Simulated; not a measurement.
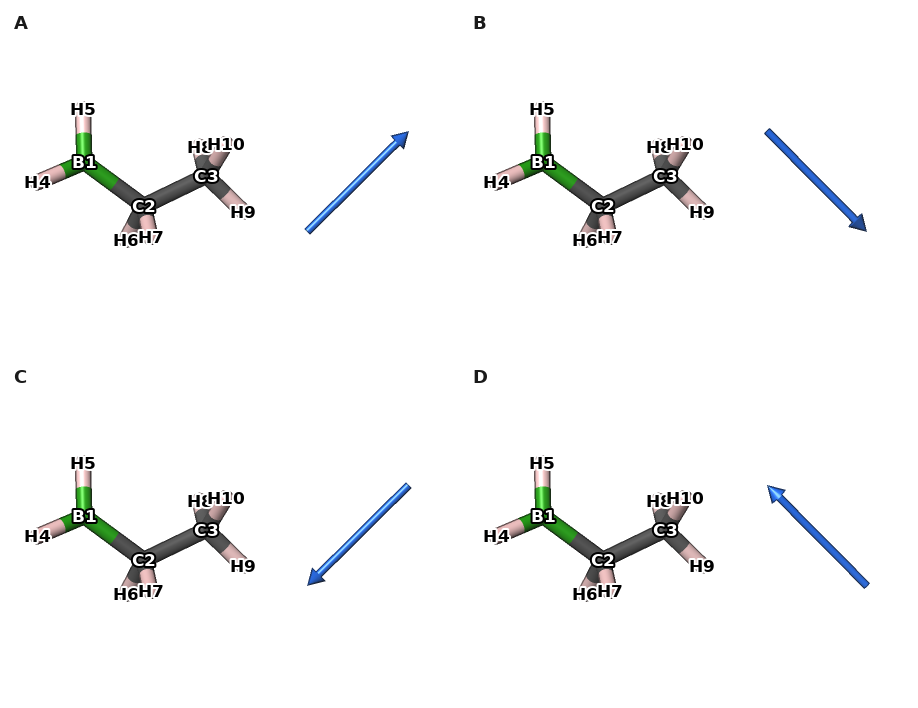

The same molecule four times, each with an arrow. The computed structure is the end point of a PBE0-D4/def2-TZVP optimisation. Properties computed with RKS PBE0-D4/def2-TZVP.

> Which arrow points along the dipole moment, from the negative to the positive end?

B. The dipole moment is 0.72 D; it points from the side of H5 to the side of H9 (the outermost atoms at the two ends).

Run time: a run of the PBE0-D4/def2-TZVP relaxation behind this (10 atoms in its input) needed 6.5 s of wall time on 8 threads of Intel Xeon 6975P-C. The host was shared, and the program was a development build.
